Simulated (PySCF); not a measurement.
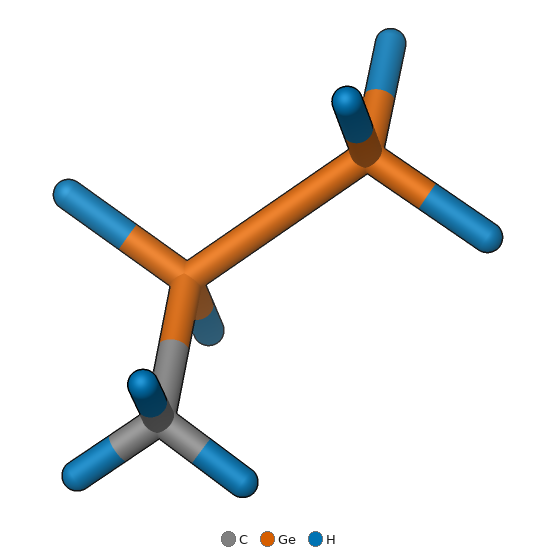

Computed geometry: PBE0-D3(BJ)/def2-SVP optimisation. No frequency run is at hand to confirm it as a minimum. Properties computed with PBE0-D3(BJ)/def2-SVP, gas phase (PySCF 2.14.0).

Computed properties:

The species is CH₈Ge₂ (`[CH3][GeH2][GeH3]`).
- rotational constants: 9.497, 1.670, 1.486 GHz

Timing: the PBE0-D3(BJ)/def2-SVP geometry optimisation behind this (11 atoms in its input) took 38 s (wall time) on one thread (processor not recorded).
